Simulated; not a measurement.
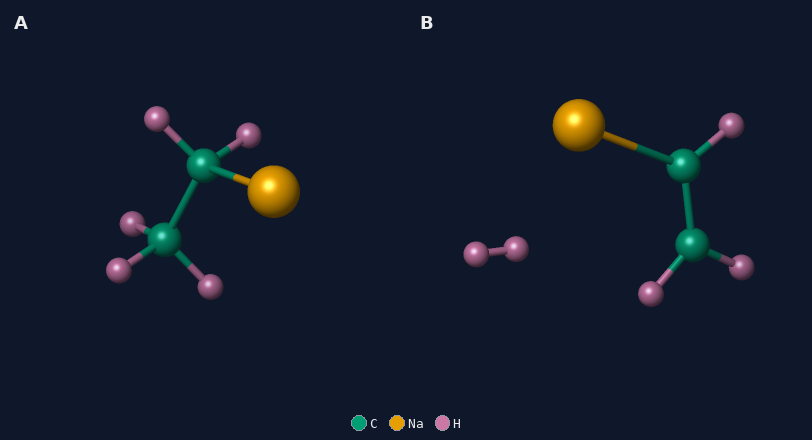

2 stationary structures of one formula. Geometries: PBE0-D4/def2-TZVP. Electronic energies: PBE0-D4/def2-TZVPP, without zero-point energy. No frequency run is at hand to confirm each as a minimum. Each is one conformer, not always the lowest.

Which structure is the most stable?

Answer. A is lowest (Cs); B lies 1.533 eV above it (C1).

Give E(B) − E(A) in eV at these levels too: PBE0-D4/def2-TZVP; PBE-D4/def2-TZVPP; RHF-CCSD(T) (frozen core)/def2-TZVPP; PBE0-D4/def2-TZVPP; B3LYP-D4/def2-TZVPP; r2SCAN-D4/def2-TZVPP; ωB97M-V/def2-TZVPP.

| level | E(B) − E(A) (eV) |
| --- | --- |
| PBE0-D4/def2-TZVP | +1.530 |
| PBE-D4/def2-TZVPP | +1.458 |
| RHF-CCSD(T) (frozen core)/def2-TZVPP | +1.319 |
| PBE0-D4/def2-TZVPP | +1.533 |
| B3LYP-D4/def2-TZVPP | +1.347 |
| r2SCAN-D4/def2-TZVPP | +1.406 |
| ωB97M-V/def2-TZVPP | +1.373 |

Cost: 14 timed runs behind this (inputs of 8 atoms) took 1.6 to 33 s of wall time each (median 3.5 s), on 2 threads of Arm Neoverse V2. The hosts were shared, so the times are rough. The program was a development build.
